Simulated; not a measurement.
## Slab bands of antimonene, 3 layers

Aim: the slab bands of antimonene, 3 layers, with their weight on the outer layers.

Calculated with an electronic-structure code; plane-wave DFT, LDA, built-in PAW, in the first sound run; inputs show where later runs differ.

**1. The structure**

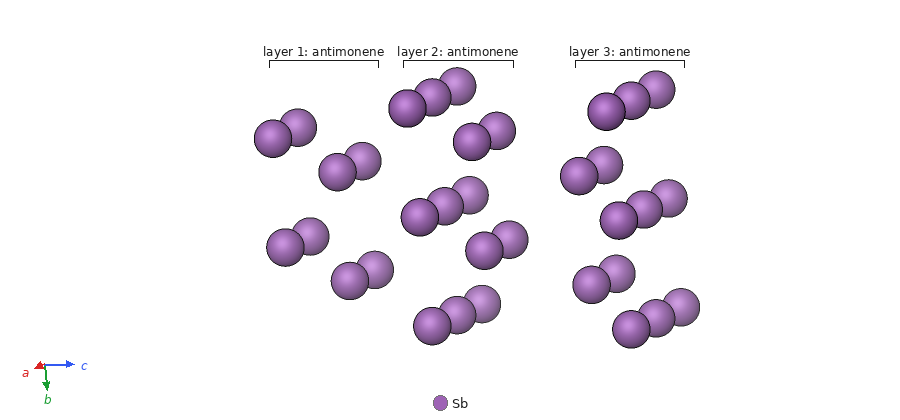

The cell as given, from the side, with the c axis across the page (antimony purple). 2×2×1 cells are drawn. Some periodic images of atoms are drawn too.

The cell holds 6 atoms: 6 Sb. Cell: a = 4.120 Å, b = 4.120 Å, c = 28.950 Å, α = 90.0°, β = 90.0°, γ = 120.0°. Regions: layer 1: antimonene, 2 atoms (2 Sb); layer 2: antimonene, 2 atoms (2 Sb); layer 3: antimonene, 2 atoms (2 Sb). Vacuum lies along c.

**2. Relaxation**

The structure is relaxed first, because levels and dipoles at a surface follow the positions of the outer atoms.

Input file input.yaml:

```yaml
crystal:
  lattice:
    - [4.12, 0.0, 0.0]
    - [-2.06, 3.5680246636, 0.0]
    - [0.0, 0.0, 28.95]
  atoms:
    - { symbol: Sb, position: [0.6666666667, 0.3333333333, 0.310880829] }
    - { symbol: Sb, position: [0.3333333333, 0.6666666667, 0.3678756477] }
    - { symbol: Sb, position: [0.0, 0.0, 0.4715025907] }
    - { symbol: Sb, position: [0.6666666667, 0.3333333333, 0.5284974093] }
    - { symbol: Sb, position: [0.3333333333, 0.6666666667, 0.6321243523] }
    - { symbol: Sb, position: [0.0, 0.0, 0.689119171] }
kpoints:
  mp_grid: { grid: [12, 12, 1] }
hamiltonian:
  xc: lda
scf:
  occupations: { method: fermi_dirac, width: 0.1 }
  convergence: { dr2_threshold: 1.0e-08 }
efield:
  axis: 3
  dipole_correction: true
  ramp_position: 0.97
  ramp_width: 0.06
relax:
  f_tol: 0.01
  max_steps: 60
output:
  write_potential: true
  write_density: true
  volumetric_format: npy
```

The run is started by

```bash
dft run input.yaml --threads 4 --pin off --max-ram 6144MiB --backend cpu --events-out ev --progress --plain --runs-dir out
```

Numbers of over 12 decimals in the logs are rounded to 6 here.

What it wrote:

```text
Engine: dft, aarch64-unknown-linux-gnu
Pseudopotentials: kind: paw
Pseudopotential: Sb, paw, valence charge 15, recommended cutoff 420 eV (normal), Sb.paw
Functional definition: SPW92
  exchange = slater_x
  correlation = pw_c
Crystal: 6 atoms, lattice volume = 425.573 Å³
Basis set: ecut = 420 eV, 8233 PW (Γ)
Bands: 54, of which v1, the nominal top of the filled ones, is band 45 counted from 1 (44 counted from 0)
Symmetry: 6 space group operations
k-points: 19 of 144 (time reversal used)
Non-local potential: Sb, projectors of the file, l = 0: 2, l = 1: 2, l = 2: 2, l = 3: 2
PAW form: soft (Blöchl's): semilocal exchange-correlation on the pseudo side does not see the compensation charge
PAW frozen core: Sb, regenerated for the run's functional, and the local potential with it (the file was generated under x = pbe(κ = 0.804, μ = 0.219515), c = pbe(β = 0.066725))
PAW one-centre angular grid: Sb, 590 points (default); XC on 64 Gauss nodes
Initial density: superposition of atomic densities (neutral atoms: chi_scale 0, normalization atom), corrected by the library's trained network
Initial wavefunctions: pseudopotential atomic-orbital guess
Functional: x = slater, c = lda
SCF iter   1: F=—  HF=-38013.915043 eV  |F-HF|=—  |Δ(HF+E_count)|=         —  Δρ=4.23e-3  dr2=3.62e-2  ethr=1.77e-3  p=-0.000 e·Å  D=-5.25e-14 V/Å  ΔV_dip=0.00 eV  dr2_dipole=1.53e-8  V_vac-E_F(+/−)=4.42/4.42 eV  ⟨swp⟩=10.2  Hψ=4623  notcnv=0
efield: sawtooth ramp at fractional position 0.9700 (set: `efield.ramp_position`, or a place that a band, a saddle search or an elastic batch's reference lends), width 0.0600; the density the first Hamiltonian is built on has a dipole p = -0.000 e·Å; the dipole correction subtracts the counter field D = -5.25e-14 V/Å, which shifts the + side's vacuum level by +0.00 eV against the − side's; the planar-averaged density in the ramp window peaks in size at 4.0e-6 e/Å³
preconditioner: auto → LDOS  [metal: Δε(μ)=0.044 eV  Ē_g=7.365 eV  σ=0.100 eV  W_gap=0.11  n_scr=84 (ndim 8)  ℏωp=9.9 eV  f_vac=0.501  D(μ)=1.14/eV (n_scr^D=6)  β→1.0]
SCF iter   2: F=—  HF=-38013.909699 eV  |F-HF|=—  |Δ(HF+E_count)|=   5.34e-3  Δρ=1.47e-3  dr2=2.10e-2  ethr=4.02e-5  p=-0.000 e·Å  D=-2.36e-5 V/Å  ΔV_dip=0.00 eV  dr2_dipole=4.22e-8  V_vac-E_F(+/−)=4.22/4.21 eV  ⟨swp⟩=2.0  Hψ=2161  notcnv=0
SCF iter   3: F=—  HF=-38013.906123 eV  |F-HF|=—  |Δ(HF+E_count)|=   3.58e-3  Δρ=5.93e-4  dr2=1.25e-2  ethr=2.33e-5  p=0.000 e·Å  D=3.88e-6 V/Å  ΔV_dip=-0.00 eV  dr2_dipole=1.04e-8  V_vac-E_F(+/−)=4.30/4.30 eV  ⟨swp⟩=2.1  Hψ=1866  notcnv=0
SCF iter   4: F=—  HF=-38013.904838 eV  |F-HF|=—  |Δ(HF+E_count)|=   1.28e-3  Δρ=2.40e-4  dr2=6.90e-4  ethr=1.39e-5  p=-0.000 e·Å  D=-1.00e-6 V/Å  ΔV_dip=0.00 eV  dr2_dipole=1.77e-10  V_vac-E_F(+/−)=4.27/4.27 eV  ⟨swp⟩=1.8  Hψ=1070  notcnv=0
SCF iter   5: F=—  HF=-38013.904688 eV  |F-HF|=—  |Δ(HF+E_count)|=   1.50e-4  Δρ=4.64e-5  dr2=2.30e-5  ethr=7.66e-7  p=-0.000 e·Å  D=-1.09e-6 V/Å  ΔV_dip=0.00 eV  dr2_dipole=8.28e-11  V_vac-E_F(+/−)=4.27/4.27 eV  ⟨swp⟩=2.3  Hψ=1674  notcnv=0
SCF iter   6: F=—  HF=-38013.904688 eV  |F-HF|=—  |Δ(HF+E_count)|=   2.47e-7  Δρ=1.32e-5  dr2=1.68e-6  ethr=2.56e-8  p=-0.000 e·Å  D=-5.46e-7 V/Å  ΔV_dip=0.00 eV  dr2_dipole=4.82e-11  V_vac-E_F(+/−)=4.27/4.27 eV  ⟨swp⟩=3.0  Hψ=1931  notcnv=0
SCF iter   7: F=—  HF=-38013.904657 eV  |F-HF|=—  |Δ(HF+E_count)|=   3.05e-5  Δρ=1.84e-6  dr2=4.54e-8  ethr=1.87e-9  p=-0.000 e·Å  D=-1.01e-8 V/Å  ΔV_dip=0.00 eV  dr2_dipole=1.03e-12  V_vac-E_F(+/−)=4.27/4.27 eV  ⟨swp⟩=2.0  Hψ=1857  notcnv=0
SCF iter   8: F=-38013.904657 eV  HF=-38013.904657 eV  |F-HF|=3.01e-9  |Δ(HF+E_count)|=  4.51e-10  Δρ=5.16e-7  dr2=3.87e-9  ethr=1.11e-11  p=-0.000 e·Å  D=-1.88e-7 V/Å  ΔV_dip=0.00 eV  dr2_dipole=9.87e-12  V_vac-E_F(+/−)=4.27/4.27 eV  ⟨swp⟩=9.7  Hψ=6326  notcnv=0
SCF 1 converged in 8 iterations: F = -38013.904657 eV  dr2 = 3.87e-9
  greatest PAW one-centre occupation: 0.998 electrons in one spin orbital (limit 2), on the Sb atom at site 1 (counted from 0), in its partial waves of l = 2
relax step   1: F+E_penalty+E_count = -38013.90465745 eV  Δ(F+E_penalty+E_count) = +0.000e0 eV  max|allowed force component| = 6.356e-1 eV/Å  Δτ_max = 0.0000 Å  (8 SCF iters, accepted)
Initial density: handed on by an earlier stage of this run
Initial wavefunctions: those handed on with the density
iter 1 solved again at ethr=6.71e-5 eV; its pass at ethr=3.10e-3 eV (dr2=6.04e-2 eV) is discarded
SCF iter   1: F=—  HF=-38013.951670 eV  |F-HF|=—  |Δ(HF+E_count)|=         —  Δρ=3.80e-3  dr2=6.02e-2  ethr=6.71e-5  p=-0.000 e·Å  D=-1.88e-7 V/Å  ΔV_dip=0.00 eV  dr2_dipole=1.21e-11  V_vac-E_F(+/−)=4.15/4.15 eV  ⟨swp⟩=1.2  Hψ=4050  notcnv=0
efield: sawtooth ramp at fractional position 0.9700 (set: `efield.ramp_position`, or a place that a band, a saddle search or an elastic batch's reference lends), width 0.0600; the density the first Hamiltonian is built on has a dipole p = -0.000 e·Å; the dipole correction subtracts the counter field D = -1.88e-7 V/Å, which shifts the + side's vacuum level by +0.00 eV against the − side's; the planar-averaged density in the ramp window peaks in size at 1.0e-7 e/Å³
preconditioner: auto → LDOS  [metal: Δε(μ)=0.148 eV  Ē_g=7.633 eV  σ=0.100 eV  W_gap=0.32  n_scr=84 (ndim 8)  ℏωp=9.9 eV  f_vac=0.514  D(μ)=1.05/eV (n_scr^D=6)  β→1.0]
SCF iter   2: F=—  HF=-38013.943685 eV  |F-HF|=—  |Δ(HF+E_count)|=   7.98e-3  Δρ=1.89e-3  dr2=3.12e-2  ethr=6.69e-5  p=0.000 e·Å  D=6.91e-7 V/Å  ΔV_dip=-0.00 eV  dr2_dipole=1.15e-10  V_vac-E_F(+/−)=4.26/4.26 eV  ⟨swp⟩=2.4  Hψ=2263  notcnv=0
SCF iter   3: F=—  HF=-38013.934690 eV  |F-HF|=—  |Δ(HF+E_count)|=   8.99e-3  Δρ=5.78e-4  dr2=3.88e-3  ethr=3.46e-5  p=-0.000 e·Å  D=-8.45e-7 V/Å  ΔV_dip=0.00 eV  dr2_dipole=1.36e-10  V_vac-E_F(+/−)=4.26/4.26 eV  ⟨swp⟩=2.0  Hψ=1946  notcnv=0
SCF iter   4: F=—  HF=-38013.933922 eV  |F-HF|=—  |Δ(HF+E_count)|=   7.69e-4  Δρ=1.77e-4  dr2=5.17e-4  ethr=4.31e-6  p=0.000 e·Å  D=7.13e-7 V/Å  ΔV_dip=-0.00 eV  dr2_dipole=9.41e-11  V_vac-E_F(+/−)=4.26/4.26 eV  ⟨swp⟩=2.5  Hψ=1815  notcnv=0
SCF iter   5: F=—  HF=-38013.933828 eV  |F-HF|=—  |Δ(HF+E_count)|=   9.35e-5  Δρ=3.50e-5  dr2=4.47e-6  ethr=5.74e-7  p=-0.000 e·Å  D=-1.30e-7 V/Å  ΔV_dip=0.00 eV  dr2_dipole=2.99e-12  V_vac-E_F(+/−)=4.27/4.27 eV  ⟨swp⟩=2.0  Hψ=1491  notcnv=0
SCF iter   6: F=—  HF=-38013.933790 eV  |F-HF|=—  |Δ(HF+E_count)|=   3.84e-5  Δρ=7.61e-6  dr2=3.88e-7  ethr=4.96e-9  p=0.000 e·Å  D=1.57e-7 V/Å  ΔV_dip=-0.00 eV  dr2_dipole=5.93e-12  V_vac-E_F(+/−)=4.27/4.27 eV  ⟨swp⟩=2.0  Hψ=1888  notcnv=0
[...]
SCF iter   6: F=—  HF=-38014.093469 eV  |F-HF|=—  |Δ(HF+E_count)|=   2.05e-6  Δρ=8.43e-6  dr2=4.98e-7  ethr=1.28e-8  p=0.000 e·Å  D=1.31e-7 V/Å  ΔV_dip=-0.00 eV  dr2_dipole=5.90e-12  V_vac-E_F(+/−)=4.23/4.23 eV  ⟨swp⟩=2.0  Hψ=1881  notcnv=0
SCF iter   7: F=—  HF=-38014.093436 eV  |F-HF|=—  |Δ(HF+E_count)|=   3.34e-5  Δρ=1.87e-6  dr2=1.77e-8  ethr=5.53e-10  p=-0.000 e·Å  D=-2.47e-7 V/Å  ΔV_dip=0.00 eV  dr2_dipole=1.22e-11  V_vac-E_F(+/−)=4.23/4.23 eV  ⟨swp⟩=3.0  Hψ=2066  notcnv=0
SCF iter   8: F=-38014.093436 eV  HF=-38014.093436 eV  |F-HF|=8.44e-10  |Δ(HF+E_count)|=   6.52e-9  Δρ=5.66e-7  dr2=2.00e-9  ethr=1.11e-11  p=0.000 e·Å  D=2.48e-7 V/Å  ΔV_dip=-0.00 eV  dr2_dipole=1.44e-11  V_vac-E_F(+/−)=4.23/4.23 eV  ⟨swp⟩=9.1  Hψ=6250  notcnv=0
SCF 3 converged in 8 iterations: F = -38014.093436 eV  dr2 = 2.00e-9
  greatest PAW one-centre occupation: 0.998 electrons in one spin orbital (limit 2), on the Sb atom at site 2 (counted from 0), in its partial waves of l = 2
relax step   3: F+E_penalty+E_count = -38014.09343602 eV  Δ(F+E_penalty+E_count) = -1.596e-1 eV  max|allowed force component| = 1.354e-1 eV/Å  Δτ_max = 0.1950 Å  (8 SCF iters, accepted)
[...]
relax step   4: F+E_penalty+E_count = -38014.18767290 eV  Δ(F+E_penalty+E_count) = -9.424e-2 eV  max|allowed force component| = 1.441e-1 eV/Å  Δτ_max = 0.1956 Å  (8 SCF iters, accepted)
[...]
relax step   5: F+E_penalty+E_count = -38014.25374916 eV  Δ(F+E_penalty+E_count) = -6.608e-2 eV  max|allowed force component| = 1.148e-1 eV/Å  Δτ_max = 0.2000 Å  (8 SCF iters, accepted)
[...]
relax step   6: F+E_penalty+E_count = -38014.26582592 eV  Δ(F+E_penalty+E_count) = -1.208e-2 eV  max|allowed force component| = 3.991e-2 eV/Å  Δτ_max = 0.1355 Å  (8 SCF iters, accepted)
SCF iter   1: F=—  HF=-38014.266646 eV  |F-HF|=—  |Δ(HF+E_count)|=         —  Δρ=4.34e-4  dr2=5.38e-4  ethr=6.27e-6  p=0.000 e·Å  D=1.33e-7 V/Å  ΔV_dip=-0.00 eV  dr2_dipole=6.47e-12  V_vac-E_F(+/−)=4.23/4.23 eV  ⟨swp⟩=3.3  Hψ=2503  notcnv=0  defer=1
efield: sawtooth ramp at fractional position 0.9700 (set: `efield.ramp_position`, or a place that a band, a saddle search or an elastic batch's reference lends), width 0.0600; the density the first Hamiltonian is built on has a dipole p = 0.000 e·Å; the dipole correction subtracts the counter field D = 1.33e-7 V/Å, which shifts the + side's vacuum level by -0.00 eV against the − side's; the planar-averaged density in the ramp window peaks in size at 4.2e-8 e/Å³
preconditioner: auto → LDOS  [metal: Δε(μ)=0.028 eV  Ē_g=7.900 eV  σ=0.100 eV  W_gap=0.07  n_scr=84 (ndim 8)  ℏωp=9.9 eV  f_vac=0.555  D(μ)=1.08/eV (n_scr^D=6)  β→1.0]
SCF iter   2: F=—  HF=-38014.266603 eV  |F-HF|=—  |Δ(HF+E_count)|=   4.36e-5  Δρ=1.36e-4  dr2=3.09e-4  ethr=5.98e-7  p=-0.000 e·Å  D=-1.36e-7 V/Å  ΔV_dip=0.00 eV  dr2_dipole=1.22e-11  V_vac-E_F(+/−)=4.24/4.24 eV  ⟨swp⟩=2.0  Hψ=2029  notcnv=0  defer=1
SCF iter   3: F=—  HF=-38014.266555 eV  |F-HF|=—  |Δ(HF+E_count)|=   4.74e-5  Δρ=6.23e-5  dr2=1.11e-4  ethr=3.43e-7  p=0.000 e·Å  D=4.21e-8 V/Å  ΔV_dip=-0.00 eV  dr2_dipole=3.53e-12  V_vac-E_F(+/−)=4.23/4.23 eV  ⟨swp⟩=3.1  Hψ=2108  notcnv=0  defer=1
SCF iter   4: F=—  HF=-38014.266546 eV  |F-HF|=—  |Δ(HF+E_count)|=   9.79e-6  Δρ=2.47e-5  dr2=4.03e-6  ethr=1.23e-7  p=0.000 e·Å  D=2.71e-9 V/Å  ΔV_dip=-0.00 eV  dr2_dipole=3.37e-13  V_vac-E_F(+/−)=4.23/4.23 eV  ⟨swp⟩=1.9  Hψ=1091  notcnv=0  defer=1
SCF iter   5: F=—  HF=-38014.266508 eV  |F-HF|=—  |Δ(HF+E_count)|=   3.73e-5  Δρ=4.63e-6  dr2=1.42e-7  ethr=4.48e-9  p=-0.000 e·Å  D=-2.34e-8 V/Å  ΔV_dip=0.00 eV  dr2_dipole=1.96e-13  V_vac-E_F(+/−)=4.23/4.23 eV  ⟨swp⟩=2.1  Hψ=1897  notcnv=0  defer=1
SCF iter   6: F=-38014.266508 eV  HF=-38014.266508 eV  |F-HF|=2.59e-9  |Δ(HF+E_count)|=   2.26e-8  Δρ=9.91e-7  dr2=8.64e-9  ethr=1.11e-11  p=-0.000 e·Å  D=-7.76e-10 V/Å  ΔV_dip=0.00 eV  dr2_dipole=6.25e-14  V_vac-E_F(+/−)=4.23/4.23 eV  ⟨swp⟩=8.0  Hψ=7328  notcnv=0
SCF 7 converged in 6 iterations: F = -38014.266508 eV  dr2 = 8.64e-9
relax step   7: F+E_penalty+E_count = -38014.26650830 eV  Δ(F+E_penalty+E_count) = -6.824e-4 eV  max|allowed force component| = 2.162e-3 eV/Å  Δτ_max = 0.0191 Å  (6 SCF iters, accepted)
NSCF: frozen V_eff on 19 k-points
the band table was solved once a step of the walk had ended and its energy, with any forces and stress, was formed, with the checks that follow a solve (4551 applications of the Hamiltonian). They found nothing against the state; the energy, forces and stress were not computed again (output.eigenvalues in the input reference)
WARN: The output density's exchange-correlation potential varies sharply where the density is thin. Do not read a vacuum level from v_tot or v_xc, or from such a field of the output density. On a cell that repeats whose density bears no net charge and no dipole along the vacuum's axis use v_es (v_loc + v_h of the components); under efield.dipole_correction with no amplitude use v_es + v_field, which holds any externa [...]
SCF converged after 6 iterations
Free energy (F): -38014.266508 eV
Harris-Foulkes:  -38014.266508 eV  (|F-HF|=2.59e-9)
Internal energy: -38014.228426 eV  (E = F + TS)
E sigma→0 (E₀):  -38014.247467 eV
Entropy (-TS):   -0.038083 eV (-6.347 meV/atom)
Fermi energy:    1.780384 eV
Dipole field:    D = -0.000000 V/Å  (p = -0.000001 e·Å, saw-weighted, corrected)
Work function:   Φ+ = 4.2324 eV   Φ− = 4.2324 eV
Levels:          The Fermi level and band energies are counted from a zero that moves with the ramp; work functions are not
--- Per-component energies (eV) ---
  E_band       = -1764.434393
  E_kinetic    = 1253.518406
  E_local      = -98110.199935  (includes V_loc(G=0)·N_el)
  E_nonlocal   = 2198.808457
  E_hartree    = 48225.355308
  E_xc         = -828.474082
  E_vxc        = -585.552055  (∫ρ·V_xc dr)
  E_paw        = -26559.693941  (= ΣΔE_a)
  E_vpaw       = -2971.729793  (= ΣTr[D̂ρ^β])
  E_aug_tail   = -0.000013  (compensation charges beyond the density's cutoff)
  E_efield     = 0.000000  (sawtooth field / dipole correction)
  E_vefield    = 0.000000  (∫n·V_field dr)
  E_ewald      = 35803.104433
  E_core_change = 3.352941  (= ΣΔE_core)
  E_smearing   = -0.038083  (= −TS)
  E_closure    = 0.000000  (closes the sum)
  Σ components = -38014.266508   (vs F -38014.266508, Δ=0.00e0)
--- Forces (eV/Å), atoms counted from 1 ---
  atom   1  Sb     0.00000000     0.00000000    -0.00146887
  atom   2  Sb     0.00000000    -0.00000000    -0.00216085
  atom   3  Sb    -0.00000000     0.00000000     0.00068104
  atom   4  Sb     0.00000000    -0.00000000    -0.00068182
  atom   5  Sb    -0.00000000     0.00000000     0.00216234
  atom   6  Sb    -0.00000000     0.00000000     0.00146819
  max |Σ_I F_I| component: 2.83e-8 eV/Å
--- Band table (eV; the first three rows and the last of 19) ---
  k-point 0: bands = [... 41 lower, 0.7469, 0.7469, 0.8216, 1.8030, 2.0512, 2.6144, 2.6144, 3.4800, ... 5 higher]
  k-point 1: bands = [... 41 lower, 0.3944, 0.7026, 1.3130, 1.8220, 2.4270, 2.7675, 2.9055, 3.1142, ... 5 higher]
  k-point 2: bands = [... 41 lower, 0.0067, 0.4690, 0.7085, 1.5217, 2.3611, 3.0267, 3.2001, 3.6002, ... 5 higher]
  k-point 18: bands = [... 41 lower, -1.6765, -0.5216, -0.5216, -0.3077, 2.5450, 2.5450, 2.9642, 4.3667, ... 5 higher]
--- Relaxed structure (7 steps of the walk, 7 accepted, 0 SCFs on fresh bases) ---
  F+E_penalty+E_count = -38014.26650830 eV   max|allowed force component| = 2.162e-3 eV/Å
  atoms:
    - { symbol: Sb, position: [0.666667, 0.333333, 0.339064] }
    - { symbol: Sb, position: [0.333333, 0.666667, 0.393477] }
    - { symbol: Sb, position: [1.0163581590658686e-18, 0, 0.472805] }
    - { symbol: Sb, position: [0.666667, 0.333333, 0.527195] }
    - { symbol: Sb, position: [0.333333, 0.666667, 0.606523] }
    - { symbol: Sb, position: [-2.1986219917859742e-17, 0, 0.660936] }
```

It took 57 s on 4 threads of Arm Neoverse V2, shared host; peak memory 0.89 GiB.

Step by step:

```
step  energy less that of the first step (eV)  largest force component (eV/Å)
   1                                   0.0000                          0.6356
   2                                  -0.0291                          0.8517
   3                                  -0.1888                          0.1354
   4                                  -0.2830                          0.1441
   5                                  -0.3491                          0.1148
   6                                  -0.3612                          0.0399
   7                                  -0.3619                          0.0022
```

Forces are held to the 6 operations that the run works with; a distortion that breaks them can't arise in this run.

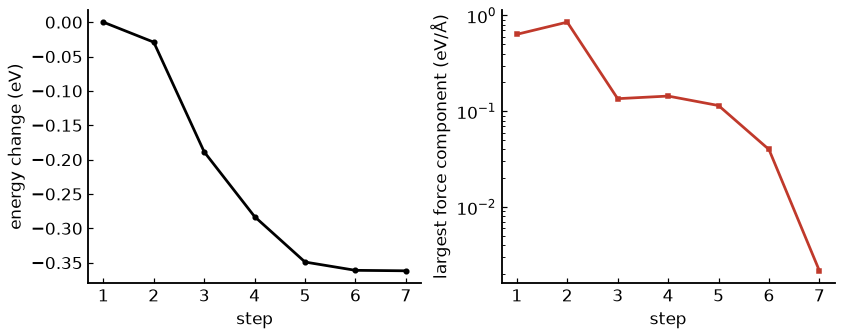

Energy and largest force along the relaxation.

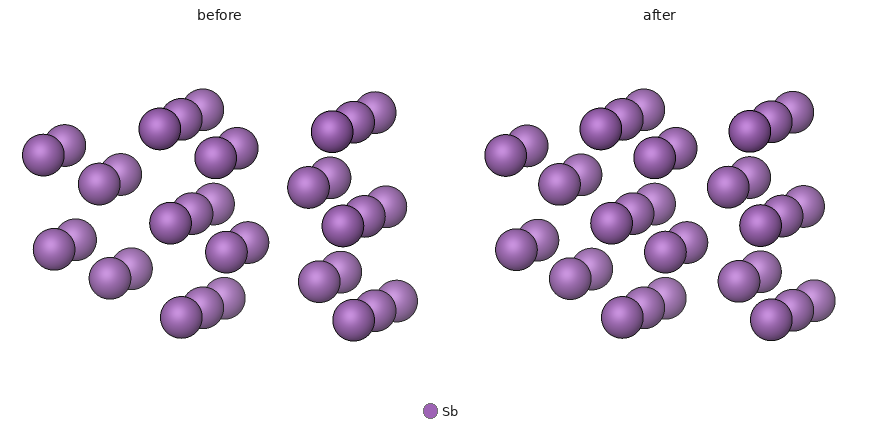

The structure before and after the relaxation, drawn at the same scale.

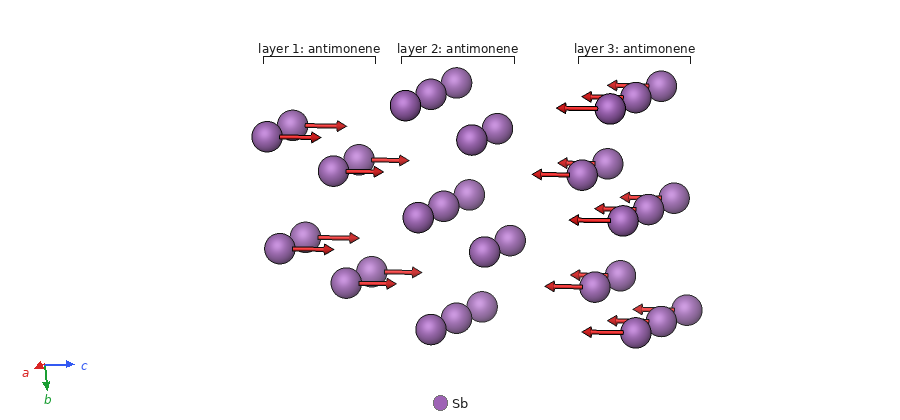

Displacements in the relaxation, exaggerated; the longest in the cell stands for 0.82 Å. 2×2×1 cells are drawn. Some periodic images of atoms are drawn too.

The atoms that moved most (Å):

```
atom     dx     dy      dz  length
 Sb6  0.000  0.000  -0.816   0.816
 Sb1  0.000  0.000   0.816   0.816
 Sb5  0.000  0.000  -0.741   0.741
 Sb2  0.000  0.000   0.741   0.741
 Sb3  0.000  0.000   0.038   0.038
 Sb4  0.000  0.000  -0.038   0.038
```

This step gave:

```yaml
energy_at_zero_smearing: -38014.2475 eV
work_function_upper_face: 4.232 eV
```

The relaxation took 7 steps and lowered the energy by 0.36 eV; the largest force on the free atoms ends at 0.0022 eV/Å.

The work function of the upper face is 4.23 eV.

(Part 1 of 3 ends here.)

[Logs are printed without paths, hosts, clocks, repeated set-up lines and the standing remarks that a program may print on its own settings, such as how far it seeks lower states.]

[Hosts, paths, dates, database ids (printed as entryN), source tags and the programs' standing remarks are cut or masked in the printed files.]

[Maps of the electrostatic potential energy from the program leave out the sawtooth potential of an applied field or a dipole correction, so their vacuum need not be flat; planar profiles and work functions include it.]
